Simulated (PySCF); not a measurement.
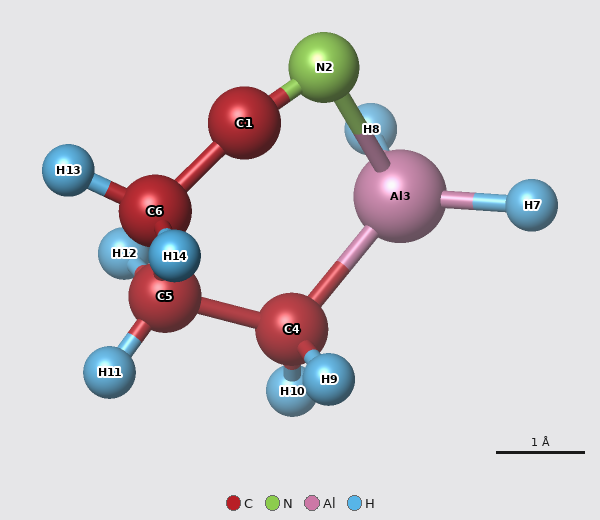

**Figure 1.** The input geometry of run 1 (ball-and-stick view, seen at a tilt; atoms are numbered from 1 in the order of the input). Sticks mark near contacts. Bond lengths as drawn: Al–C 2.02 Å, Al–H 1.60 Å, Al–N 2.23 Å, C–C 1.45 to 1.55 Å, C–H 1.10 to 1.11 Å and C–N 1.16 Å.

## C4H8AlN: one change and its effect

System: C4H8AlN, SMILES C1#[N+][AlH2-][CH2]CC1.
Method of run 1: TDDFT PBE0/6-31G*, vertical, gas phase, core orbitals frozen in the response (PySCF 2.14.0).

The geometry comes from this level: PBE0-D3(BJ)/def2-SVP. Text and figures count atoms from 1; the logs count them from 0 in places.

### Input file, run 1
```
{"job": {"kind": "uv", "xc": "PBE0", "basis": "6-31G*"}, "charge": 0, "multiplicity": 1}
C     -0.481221     0.689155     2.107030
N     -1.102803     0.005698     2.810970
Al    -1.705580    -1.524600     1.304785
C     -0.971637    -0.539250    -0.297353
C      0.340752     0.214625    -0.088947
C      0.222575     1.308509     1.003269
H     -3.291290    -1.528650     1.479615
H     -0.819187    -2.743285     1.837221
H     -1.737777     0.153377    -0.693982
H     -0.822689    -1.292210    -1.092365
H      0.699826     0.723387    -1.000307
H      1.139889    -0.481734     0.215934
H      1.199924     1.691410     1.333738
H     -0.378675     2.163160     0.652701
```

The first line tells a small driver script what to run in PySCF; the rest is the geometry in Å.

Command:
```bash
OMP_NUM_THREADS=1 python <driver script> task.json out
```

Hardware: 1 CPU thread, shared host.

### Output (run 1)
```
coarse grid: 11992 points
cycle   1  E = -453.9993199213  dE =  4.846e-01  |g| = 4.850e-01  |ddm| = 3.321e+00
cycle   2  E = -453.8852904355  dE =  1.140e-01  |g| = 8.752e-01  |ddm| = 1.155e+00
cycle   3  E = -454.0563676048  dE = -1.711e-01  |g| = 1.753e-01  |ddm| = 7.088e-01
cycle   4  E = -454.0631462123  dE = -6.779e-03  |g| = 4.560e-02  |ddm| = 1.656e-01
cycle   5  E = -454.0636709989  dE = -5.248e-04  |g| = 5.141e-03  |ddm| = 4.505e-02
cycle   6  E = -454.0636775796  dE = -6.581e-06  |g| = 2.031e-03  |ddm| = 6.492e-03
final grid: 110696 points
cycle   7  E = -454.0069244815  dE = -1.990e-05  |g| = 6.440e-03  |ddm| = 1.884e-02
cycle   8  E = -454.0069201401  dE =  4.341e-06  |g| = 7.715e-03  |ddm| = 1.369e-02
cycle   9  E = -454.0069358849  dE = -1.574e-05  |g| = 4.930e-04  |ddm| = 7.276e-03
cycle  10  E = -454.0069359471  dE = -6.218e-08  |g| = 1.529e-04  |ddm| = 6.369e-04
cycle  11  E = -454.0069359504  dE = -3.311e-09  |g| = 1.093e-04  |ddm| = 1.865e-04
cycle  12  E = -454.0069359529  dE = -2.524e-09  |g| = 2.223e-05  |ddm| = 8.567e-05
cycle  13  E = -454.0069359531  dE = -1.183e-10  |g| = 3.395e-06  |ddm| = 2.396e-05
converged SCF energy = -454.0069359531

Static polarisability (au): isotropic 66.720, principal 57.388 60.644 82.128

Singlet excitations
state   eV       nm        f      main configurations
  1   4.9852    248.7   0.00742   H->L 0.99
  2   5.4707    226.6   0.00526   H-1->L 0.98
  3   5.8181    213.1   0.00119   H->L+1 0.99
  4   6.3642    194.8   0.00726   H-1->L+1 0.99
  5   6.6230    187.2   0.00881   H->L+2 0.98
  6   7.0756    175.2   0.01557   H-1->L+2 0.92
  7   7.2842    170.2   0.00314   H-2->L 0.43, H-3->L 0.24, H-5->L 0.21
  8   7.5131    165.0   0.07136   H->L+3 0.86
  9   7.6398    162.3   0.09259   H-2->L 0.40, H-3->L 0.24, H->L+3 0.10
 10   7.8876    157.2   0.01001   H-1->L+3 0.88

Triplet excitations (Tamm-Dancoff, eV): 4.8138 5.2274 5.7232 6.0232
```

Run 2 used a changed input.

### The two runs side by side

```csv
quantity,run 1,run 2
outcome,converged,converged
total energy (hartree),−454.006936,−453.795958
HOMO (eV),−7.08,−7.22
LUMO (eV),−0.83,−1.00
dipole moment (D),5.27,5.25
lowest excitation (eV),4.99,4.97
SCF iterations,13,13
strongest computed line (eV),7.64,7.56
basis functions,104,128
wall time (shared host),12 s,16 s
```

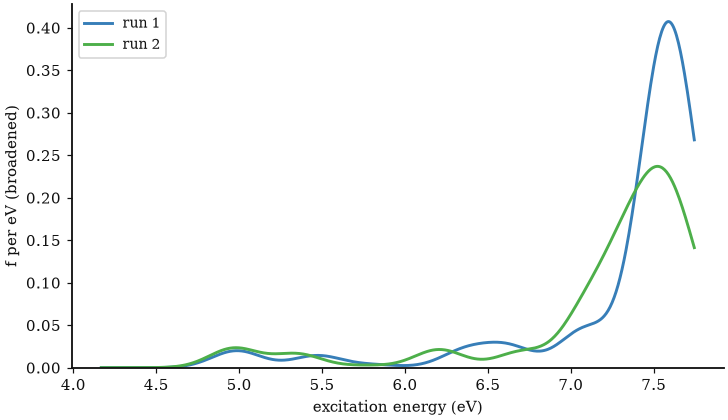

**Figure 2.** Absorption of the two runs from their computed states, each broadened by a Gaussian of 0.35 eV full width; the range ends where the shorter list of states ends.

Which change of the input explains these differences?

The change (lines with − go, lines with + come):
```diff
-"basis": "6-31G*"
+"basis": "def2-SVP"
```

The total energy of run 2 is 132.4 kcal/mol higher, which measures the change of settings and not a stability. The HOMO goes from −7.08 to −7.22 eV. The LUMO goes from −0.83 to −1.00 eV. The strongest computed line goes from 7.64 to 7.56 eV (the strongest in each run, whichever transition that is). The number of SCF iterations is the same. The basis functions go from 104 to 128.

### Output (run 2)
```
coarse grid: 11992 points
cycle   1  E = -453.6707210348  dE =  4.403e-01  |g| = 4.737e-01  |ddm| = 3.806e+00
cycle   2  E = -453.5503234217  dE =  1.204e-01  |g| = 8.878e-01  |ddm| = 1.350e+00
cycle   3  E = -453.7265672392  dE = -1.762e-01  |g| = 1.632e-01  |ddm| = 7.937e-01
cycle   4  E = -453.7324526134  dE = -5.885e-03  |g| = 4.627e-02  |ddm| = 1.768e-01
cycle   5  E = -453.7329966316  dE = -5.440e-04  |g| = 5.230e-03  |ddm| = 5.009e-02
cycle   6  E = -453.7330036080  dE = -6.976e-06  |g| = 2.032e-03  |ddm| = 8.157e-03
final grid: 110696 points
cycle   7  E = -453.7959460124  dE = -1.784e-05  |g| = 6.495e-03  |ddm| = 2.370e-02
cycle   8  E = -453.7959408770  dE =  5.135e-06  |g| = 7.909e-03  |ddm| = 1.476e-02
cycle   9  E = -453.7959574344  dE = -1.656e-05  |g| = 5.754e-04  |ddm| = 8.083e-03
cycle  10  E = -453.7959575035  dE = -6.915e-08  |g| = 2.956e-04  |ddm| = 8.089e-04
cycle  11  E = -453.7959575210  dE = -1.747e-08  |g| = 9.766e-05  |ddm| = 2.845e-04
cycle  12  E = -453.7959575232  dE = -2.184e-09  |g| = 1.433e-05  |ddm| = 9.961e-05
cycle  13  E = -453.7959575232  dE = -5.627e-11  |g| = 3.368e-06  |ddm| = 2.480e-05
converged SCF energy = -453.7959575232

Static polarisability (au): isotropic 69.497, principal 60.529 62.906 85.055

Singlet excitations
state   eV       nm        f      main configurations
  1   4.9688    249.5   0.00851   H->L 0.99
  2   5.3501    231.7   0.00595   H-1->L 0.98
  3   5.7687    214.9   0.00094   H->L+1 0.99
  4   6.2059    199.8   0.00793   H-1->L+1 0.99
  5   6.6999    185.1   0.00677   H->L+2 0.95
  6   7.0829    175.0   0.02115   H-1->L+2 0.84, H-1->L+3 0.09
  7   7.2450    171.1   0.00668   H-2->L 0.45, H-3->L 0.24, H-5->L 0.17
  8   7.3423    168.9   0.03808   H->L+3 0.87
  9   7.5552    164.1   0.06218   H-2->L 0.40, H-3->L 0.25
 10   7.7444    160.1   0.02395   H-1->L+3 0.77, H-1->L+2 0.08

Triplet excitations (Tamm-Dancoff, eV): 4.8015 5.1197 5.6761 5.9448
```

Hardware for the timed runs behind this: one thread of Arm Neoverse V1. The machines were shared with other jobs.
